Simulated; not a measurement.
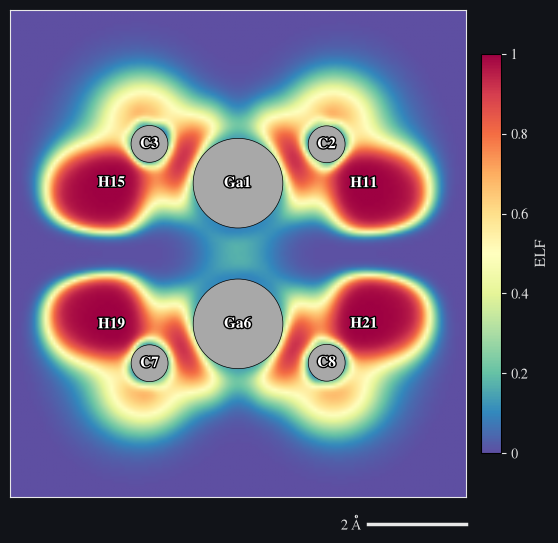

*C8H14Ga2. Electron localisation function on the plane of atoms C7, Ga6 and C8. Grey discs cover the atomic cores.*

Geometry: PBE-D4/def2-SVP.

Method: RKS PBE0-D4/def2-TZVP.

Input

```
crystal:
  periodic: [false, false, false]
  atoms:
    - {symbol: Ga, position_ang: [0.777832, -1.198714, -0.166552]}
    - {symbol: C, position_ang: [2.315039, -1.327358, 1.074103]}
    - {symbol: C, position_ang: [0.111106, -2.397849, -1.593505]}
    - {symbol: C, position_ang: [-0.910661, -0.738519, 1.044598]}
    - {symbol: C, position_ang: [-1.631101, -1.319244, 1.870021]}
    - {symbol: Ga, position_ang: [-0.778318, 1.197853, 0.166887]}
    - {symbol: C, position_ang: [-2.318754, 1.335097, -1.068833]}
    - {symbol: C, position_ang: [-0.103281, 2.392977, 1.593420]}
    - {symbol: C, position_ang: [0.906063, 0.735984, -1.049004]}
    - {symbol: C, position_ang: [1.624565, 1.314477, -1.877663]}
    - {symbol: H, position_ang: [2.364082, -0.426981, 1.716705]}
    - {symbol: H, position_ang: [3.262255, -1.407867, 0.503880]}
    - {symbol: H, position_ang: [2.210917, -2.220505, 1.722377]}
    - {symbol: H, position_ang: [-0.147230, -3.389835, -1.171581]}
    - {symbol: H, position_ang: [-0.793764, -1.966386, -2.063601]}
    - {symbol: H, position_ang: [0.886542, -2.532235, -2.374155]}
    - {symbol: H, position_ang: [-2.262051, -1.825599, 2.592262]}
    - {symbol: H, position_ang: [-2.230995, 2.248064, -1.691424]}
    - {symbol: H, position_ang: [-2.352997, 0.452816, -1.736930]}
    - {symbol: H, position_ang: [-3.266347, 1.382926, -0.495643]}
    - {symbol: H, position_ang: [0.771584, 1.934799, 2.094326]}
    - {symbol: H, position_ang: [-0.892794, 2.570874, 2.351121]}
    - {symbol: H, position_ang: [0.204762, 3.366920, 1.162591]}
    - {symbol: H, position_ang: [2.253528, 1.818305, -2.603389]}
basis:
  gaussian: {orbitals: def2-TZVP, initial_orbitals: start.molden}
hamiltonian: {xc: pbe0, dispersion: d4}
scf: {omitted_lower_state_checks: [starts]}
output: {orbitals: {seedname: orbitals}}
```

Run with:

```sh
dft run in.yaml --threads 4 --pin off --events-out ev --progress --plain --max-ram 6963MiB
```

Describe what can be read from this map.

- The section cuts through Ga, C and H sites.
- C–Ga (1.98 Å): the ELF peaks at about 0.90 in the valence shell of C, 0.7 Å from its nucleus, and is about 0.60 at the midpoint.
- C–H (1.11 Å): the ELF climbs to about 1 towards the hydrogen, as it does in any bond to H; an ordinary covalent bond to hydrogen.

The PBE0-D4/def2-TZVP single point behind this (24 atoms in its input) needed 21 s on 4 threads of Arm Neoverse V2. The host was shared, so the time is rough. The program was a development build.
